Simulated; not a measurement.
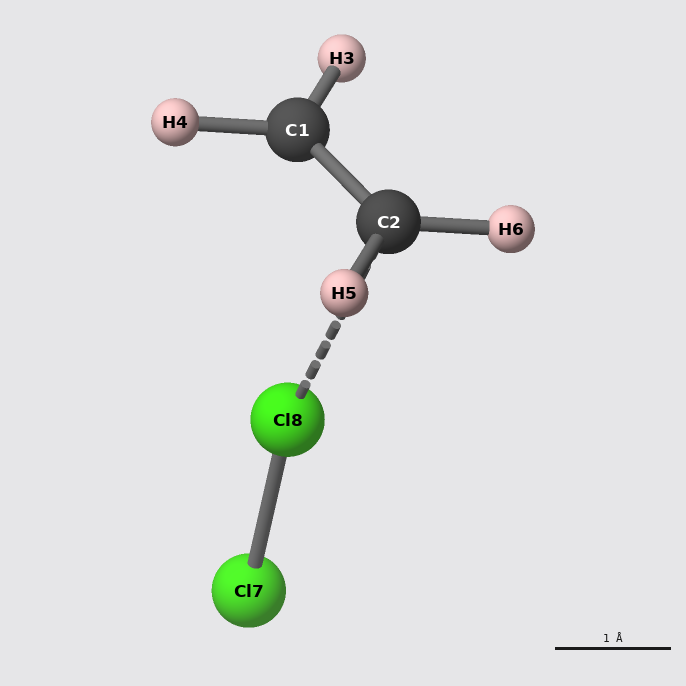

Two molecules or ions; the broken line marks their closest contact (measured against van der Waals radii). Computed geometry: PBE0-D4/def2-TZVP optimisation. Program: an electronic-structure code.

Q: Which two species are they?

A: C2H4 and Cl2 (`C=C.ClCl`).

Q: How long is the contact?

A: C2···Cl8 is 2.94 Å.

Give the counterpoise-corrected interaction energy (kJ/mol, monomers kept as in the pair) with CCSD(T)/CBS (MP2 limit from def2-TZVPPD and def2-QZVPPD plus CCSD(T) − MP2); HSE06 (plane-wave form)-D4/def2-TZVPPD; B2PLYP (frozen core)/def2-TZVPPD; PBE-D4/def2-TZVPPD; RHF-MP2 (frozen core)/def2-QZVPPD; revPBE-D4/def2-TZVPPD; BLYP-D4/def2-TZVPPD.

| level | interaction energy (kJ/mol) |
| --- | --- |
| CCSD(T)/CBS (MP2 limit from def2-TZVPPD and def2-QZVPPD plus CCSD(T) − MP2) | −9.4 |
| HSE06 (plane-wave form)-D4/def2-TZVPPD | −15.5 |
| B2PLYP (frozen core)/def2-TZVPPD | −7.3 |
| PBE-D4/def2-TZVPPD | −20.1 |
| RHF-MP2 (frozen core)/def2-QZVPPD | −13.8 |
| revPBE-D4/def2-TZVPPD | −17.5 |
| BLYP-D4/def2-TZVPPD | −17.1 |

Cost: 18 of the runs behind this (inputs of 2 to 8 atoms) took 1.4 to 29 s of wall time each (median 2.9 s), on 4 threads (processor not recorded). Of these: PBE-D4/def2-TZVPPD (3 runs), 1.4 to 3.1 s each; MP2/def2-QZVPPD (3 runs), 16 to 29 s each. Each time covers all that its run computed. The program was a development build.
